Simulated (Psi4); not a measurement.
**One shape, several levels: C2H6O2 (ethylene glycol)**

We compute a comparison of 4 runs (PBE/6-31G*, SVWN5/6-31G*, revPBE/6-31G*, MP2/6-31G*) of C2H6O2 (ethylene glycol). 

Program for the calculation: Psi4 1.11.

2 further runs of the same task are left out: 2 set aside as unsound or not needed. Runs told in other sessions of the task aren't counted.

## (1) Starting point

The species is C2H6O2 (10 atoms), meant as a singlet with charge 0. SMILES: `OCCO`. The C3–O4 distance was set to 2.127 Å, away from the relaxed value. At this shape a bond of the SMILES string is far longer than usual.

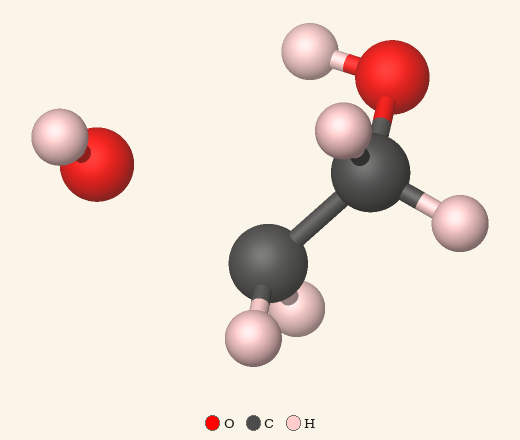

Viewed from a chosen angle; oxygen red, carbon dark grey, hydrogen pink.

## (2) Energy and gradient at PBE/6-31G(d) (spherical functions) (run 1)

The input, c2h6o2.py:

```python
import psi4

psi4.set_memory(2200000000)
psi4.set_num_threads(1)
psi4.set_output_file('psi4.out', False)

molecule = psi4.geometry("""
0 1
O      3.38599237     0.98710600     0.60678917
C      1.25545845     1.15706797     2.18172472
C     -0.50996149    -1.05185180     1.78127285
O     -1.62709199    -1.30591414    -2.07183903
H      2.77644231     0.44220347    -1.02113430
H      0.22338453     2.93724667     1.84951086
H      1.92381678     1.18751146     4.13715662
H     -2.14937449    -0.91356164     3.04434690
H      0.47704246    -2.81725284     2.19374337
H     -2.77674467     0.05491544    -2.42674849
units bohr
symmetry c1
""")

options = {'basis': '6-31G*', 'puream': True, 'e_convergence': 1e-09, 'd_convergence': 1e-08, 'scf_type': 'pk', 'dft_radial_points': 99, 'dft_spherical_points': 590}
psi4.set_options(options)

energy_value, wavefunction = psi4.gradient('PBE', molecule=molecule, return_wfn=True)
psi4.oeprop(wavefunction, 'LOWDIN_CHARGES', 'MULLIKEN_CHARGES', 'QUADRUPOLE', title='PBE')
print('gradient / Eh bohr^-1')
print(energy_value.np.round(6))
print(f'energy = {wavefunction.energy():.10f} Eh')
```

Started as:

```console
python c2h6o2.py
```

psi4.out:

```text
[...]
  Running in c1 symmetry.
[...]
  Nuclear repulsion =  121.762665529390034
[...]
  Multiplicity = 1
[...]
  Nalpha       = 17
  Nbeta        = 17
[...]
    Number of basis functions: 68
[...]
   @RKS iter   1:  -229.53244542768903   -4.21058e-01   1.29280e-02 ADIIS/DIIS
[...]
   @RKS iter  13:  -229.86967687328226   -3.52429e-12   4.94329e-09 DIIS
[...]
  @RKS Final Energy:  -229.86967687328226
   => Energetics <=
    Nuclear Repulsion Energy =            121.7626655293900342
    One-Electron Energy =                -555.0761841189595316
    Two-Electron Energy =                 233.3210577333716458
    DFT Exchange-Correlation Energy =     -29.8772160170843897
    Empirical Dispersion Energy =           0.0000000000000000
    VV10 Nonlocal Energy =                  0.0000000000000000
    Total Energy =                       -229.8696768732822591
[...]
  -Total Gradient:
     Atom            X                  Y                   Z
    ------   -----------------  -----------------  -----------------
       1       -0.018406418936    -0.004212690864    -0.012143690577
       2        0.012524413134     0.003769712763     0.034638461688
       3        0.008700792365    -0.011251379937     0.014144373754
       4       -0.043241837537     0.022212983645    -0.060970058505
       5        0.009593917417     0.004358243284     0.014942909124
       6        0.003542899969    -0.006801774329    -0.002260908027
       7       -0.000367598691     0.003585775562    -0.010137831151
       8        0.012950865379     0.000330298433     0.012124073415
       9        0.001281915734     0.010149434620     0.019432034853
      10        0.013417026021    -0.022140077339    -0.009765409613
[...]
 Multipole Moments:
 ------------------------------------------------------------------------------------
     Multipole            Electronic (a.u.)      Nuclear  (a.u.)        Total (a.u.)
 ------------------------------------------------------------------------------------
 L = 1.  Multiply by 2.5417464519 to convert [e a0] to [Debye]
 Dipole X            :          0.9936204           -1.5651985           -0.5715781
 Dipole Y            :         -0.1960392            0.5824731            0.3864339
 Dipole Z            :         -1.6020692            2.3182074            0.7161382
 Magnitude           :                                                    0.9944278
 L = 2.  Multiply by 1.3450342976 to convert [e a0^2] to [Debye ang]
 Quadrupole XX       :       -157.2082117          137.3671351          -19.8410766
 Quadrupole XY       :        -63.5880364           60.8556100           -2.7324265
[...]
  Mulliken Charges: (a.u.)
   Center  Symbol    Alpha    Beta     Spin     Total
       1     O     4.29631  4.29631  0.00000 -0.59263
       2     C     3.03806  3.03806  0.00000 -0.07612
       3     C     3.10700  3.10700  0.00000 -0.21400
       4     O     4.30526  4.30526  0.00000 -0.61052
       5     H     0.29757  0.29757  0.00000  0.40486
       6     H     0.42492  0.42492  0.00000  0.15016
       7     H     0.41004  0.41004  0.00000  0.17992
       8     H     0.41354  0.41354  0.00000  0.17293
       9     H     0.40012  0.40012  0.00000  0.19976
      10     H     0.30718  0.30718  0.00000  0.38564
[...]
```

On the terminal:

```text
gradient / Eh bohr^-1
[[-0.018406 -0.004213 -0.012144]
 [ 0.012524  0.00377   0.034638]
 [ 0.008701 -0.011251  0.014144]
 [-0.043242  0.022213 -0.06097 ]
 [ 0.009594  0.004358  0.014943]
 [ 0.003543 -0.006802 -0.002261]
 [-0.000368  0.003586 -0.010138]
 [ 0.012951  0.00033   0.012124]
 [ 0.001282  0.010149  0.019432]
 [ 0.013417 -0.02214  -0.009765]]
energy = -229.8696768733 Eh
```

Run time: 28 s. Hardware: 1 thread of Intel Xeon Platinum 8259CL at 2.50GHz (Skylake/Cascade Lake), shared host; peak memory 1.2 GiB.

## (3) Energy and forces at SVWN5/6-31G(d) (spherical functions) (run 2)

The input, job.py:

```python
import psi4

psi4.set_memory('2200 MB')
psi4.set_num_threads(1)
psi4.set_output_file('run.log', False)

mol = psi4.geometry("""
O      1.791790     0.522354     0.321099
C      0.664360     0.612294     1.154519
C     -0.269860    -0.556616     0.942609
O     -0.861020    -0.691060    -1.096370
H      1.469230     0.234004    -0.540361
H      0.118210     1.554324     0.978719
H      1.018040     0.628404     2.189289
H     -1.137400    -0.483436     1.610999
H      0.252440    -1.490826     1.160879
H     -1.469390     0.029060    -1.284180
symmetry c1
""")

psi4.set_options({
    'basis': '6-31G*',
    'puream': True,
    'e_convergence': 1e-09,
    'd_convergence': 1e-08,
    'scf_type': 'pk',
    'dft_radial_points': 99,
    'dft_spherical_points': 590,
})

result, w = psi4.gradient("scf", dft_functional={"name": "SVWN5", "x_functionals": {"LDA_X": {}}, "c_functionals": {"LDA_C_VWN": {}}}, molecule=mol, return_wfn=True)
print('gradient / Eh bohr^-1')
print(result.np.round(6))
print(f'energy = {w.energy():.10f} Eh')
```

Started as:

```console
python job.py
```

run.log, shortened:

```text
[...]
  Running in c1 symmetry.
[...]
  Nuclear repulsion =  121.762665477679676
[...]
  Multiplicity = 1
[...]
  Nalpha       = 17
  Nbeta        = 17
[...]
    Number of basis functions: 68
[...]
   @RKS iter   1:  -227.93896030651436   -3.50101e-01   1.32258e-02 DIIS/ADIIS
[...]
   @RKS iter  13:  -228.29560983421257   -3.55271e-12   6.40204e-09 DIIS
[...]
  @RKS Final Energy:  -228.29560983421257
   => Energetics <=
    Nuclear Repulsion Energy =            121.7626654776796755
    One-Electron Energy =                -555.0163012837826955
    Two-Electron Energy =                 233.2173941700517616
    DFT Exchange-Correlation Energy =     -28.2593681981612903
    Empirical Dispersion Energy =           0.0000000000000000
    VV10 Nonlocal Energy =                  0.0000000000000000
    Total Energy =                       -228.2956098342125699
[...]
 Multipole Moments:
 ------------------------------------------------------------------------------------
     Multipole            Electronic (a.u.)      Nuclear  (a.u.)        Total (a.u.)
 ------------------------------------------------------------------------------------
 L = 1.  Multiply by 2.5417464519 to convert [e a0] to [Debye]
 Dipole X            :          0.9636339           -1.5651985           -0.6015646
 Dipole Y            :         -0.1750607            0.5824731            0.4074124
 Dipole Z            :         -1.5878867            2.3182074            0.7303207
 Magnitude           :                                                    1.0301618
[...]
  -Total Gradient:
     Atom            X                  Y                   Z
    ------   -----------------  -----------------  -----------------
       1       -0.006433559836    -0.004779976334    -0.021651034351
       2        0.007833419119     0.013801460421     0.044919483395
       3        0.003217120999    -0.020515022330     0.020630891280
       4       -0.046828630650     0.021572712971    -0.067431813579
       5        0.011169442396     0.005554191659     0.016750404046
       6        0.004199304554    -0.007782844560    -0.001895192444
       7       -0.000524109177     0.003636693362    -0.011673750267
       8        0.013879928213    -0.000137444395     0.010903380337
       9       -0.000213437055     0.011316830490     0.019195949563
      10        0.013697004247    -0.022666423345    -0.009744611393
[...]
```

The script printed:

```text
gradient / Eh bohr^-1
[[-0.006434 -0.00478  -0.021651]
 [ 0.007833  0.013801  0.044919]
 [ 0.003217 -0.020515  0.020631]
 [-0.046829  0.021573 -0.067432]
 [ 0.011169  0.005554  0.01675 ]
 [ 0.004199 -0.007783 -0.001895]
 [-0.000524  0.003637 -0.011674]
 [ 0.01388  -0.000137  0.010903]
 [-0.000213  0.011317  0.019196]
 [ 0.013697 -0.022666 -0.009745]]
energy = -228.2956098342 Eh
```

Wall time 17 s (1 thread of Intel Xeon Platinum 8259CL at 2.50GHz (Skylake/Cascade Lake), shared host); peak memory 0.53 GiB.

Run 3 isn't shown in full; the table further down has it.

## (4) The energy at MP2/6-31G(d) (spherical functions) (run 4)

The input, c2h6o2.xyz:

```xyz
10
C2H6O2
O      1.791790     0.522354     0.321099
C      0.664360     0.612294     1.154519
C     -0.269860    -0.556616     0.942609
O     -0.861020    -0.691060    -1.096370
H      1.469230     0.234004    -0.540361
H      0.118210     1.554324     0.978719
H      1.018040     0.628404     2.189289
H     -1.137400    -0.483436     1.610999
H      0.252440    -1.490826     1.160879
H     -1.469390     0.029060    -1.284180
```

The input, c2h6o2_ase.py:

```python
import numpy as np
from ase.calculators.psi4 import Psi4
from ase.io import read

a = read('c2h6o2.xyz')
calc = Psi4(atoms=a, method='mp2', basis='6-31G*', memory='2200MB', num_threads=1, charge=0, multiplicity=1, label='psi4-calc')
calc.psi4.set_options({'puream': True, 'e_convergence': 1e-09, 'd_convergence': 1e-08, 'scf_type': 'pk', 'num_frozen_docc': 4, 'mp2_type': 'conv'})
a.calc = calc

print(f'energy: {a.get_potential_energy():.6f} eV')
```

Started as:

```console
python c2h6o2_ase.py
```

psi4-calc.dat:

```text
[...]
  Running in c1 symmetry.
[...]
  Nuclear repulsion =  121.762665477679676
[...]
  Multiplicity = 1
[...]
  Nalpha       = 17
  Nbeta        = 17
[...]
    Number of basis functions: 68
[...]
   @RHF iter   1:  -228.61432313315365   -1.23694e+00   8.82809e-03 ADIIS/DIIS
[...]
   @RHF iter  15:  -228.79588090664535   -3.24007e-12   7.48555e-09 DIIS
[...]
    Orbital Energies [Eh]
    ---------------------
    Doubly Occupied:
       1A    -20.563121     2A    -20.546271     3A    -11.342843
       4A    -11.305031     5A     -1.372558     6A     -1.237833
       7A     -1.039483     8A     -0.860887     9A     -0.702797
      10A     -0.660692    11A     -0.624641    12A     -0.592538
      13A     -0.570051    14A     -0.519101    15A     -0.459539
      16A     -0.449114    17A     -0.413493
[...]
  @RHF Final Energy:  -228.79588090664535
   => Energetics <=
    Nuclear Repulsion Energy =            121.7626654776796755
    One-Electron Energy =                -554.5971083760837246
    Two-Electron Energy =                 204.0385619917587121
    Total Energy =                       -228.7958809066453512
[...]
 Multipole Moments:
 ------------------------------------------------------------------------------------
     Multipole            Electronic (a.u.)      Nuclear  (a.u.)        Total (a.u.)
 ------------------------------------------------------------------------------------
 L = 1.  Multiply by 2.5417464519 to convert [e a0] to [Debye]
 Dipole X            :          0.9543791           -1.5651985           -0.6108195
 Dipole Y            :         -0.1423477            0.5824731            0.4401254
 Dipole Z            :         -1.1730783            2.3182074            1.1451291
 Magnitude           :                                                    1.3704494
[...]
	SCS-MP2 Total Energy (a.u.)        :  -229.42018483831902
	SOS-MP2 Total Energy (a.u.)        :  -229.36737530082763
	SCSN-MP2 Total Energy (a.u.)       :  -229.07471526459997
[...]
	SOS-PI-MP2 Total Energy (a.u.)     :  -229.46262436652466
[...]
	MP2 Total Energy (a.u.)            :  -229.43055484760481
[...]
```

The script printed:

```text
energy: -6243.123394 eV
```

Wall time 4.8 s (1 thread of Intel Xeon Platinum 8259CL at 2.50GHz (Skylake/Cascade Lake), shared host); peak memory 0.28 GiB.

## (5) Overview of the runs

| run | level | task | frozen core orbitals | energy (Eh) | dipole moment (D) | HOMO energy (eV) | LUMO energy (eV) | wall time |
| --- | --- | --- | --- | --- | --- | --- | --- | --- |
| 1 | PBE/6-31G* (spherical functions) | gradient | 0 | -229.869677 | 2.53 | -5.56 | -3.09 | 28 s |
| 2 | SVWN5/6-31G* (spherical functions) | gradient | 0 | -228.295610 | 2.62 | -5.67 | -3.26 | 17 s |
| 3 | revPBE/6-31G* (spherical functions) | gradient | 0 | -230.071349 | 2.51 | -5.52 | -3.02 | 28 s |
| 4 | MP2/6-31G* (spherical functions) | energy | 4 | -229.430555 | – | -11.25 | 2.27 | 4.8 s |

## (6) Results

| quantity | value |
| --- | --- |
| run 4: total energy | -229.43055 Eh |
| run 4: HOMO energy (Hartree–Fock orbitals) | -11.25 eV |
| run 4: LUMO energy (Hartree–Fock orbitals) | 2.27 eV |
| run 4: HOMO–LUMO gap (Hartree–Fock orbitals) | 13.52 eV |
| run 4: correlation energy (4 core orbitals frozen) | -634.7 mEh |

In words: Over runs 1, 2, 3 the dipole moment (its size) runs from 2.51 D (revPBE/6-31G*) to 2.62 D (SVWN5/6-31G*). Over runs 1, 2, 3 the HOMO–LUMO gap runs from 2.41 eV (SVWN5/6-31G*) to 2.50 eV (revPBE/6-31G*). Totals of different functionals can't be ranked against each other. In all runs a closed-shell determinant meets a far-stretched bond; if it breaks into open shells, such a determinant describes it badly, and no broken-symmetry solution was shown. All runs together took 78 s, the longest 28 s.
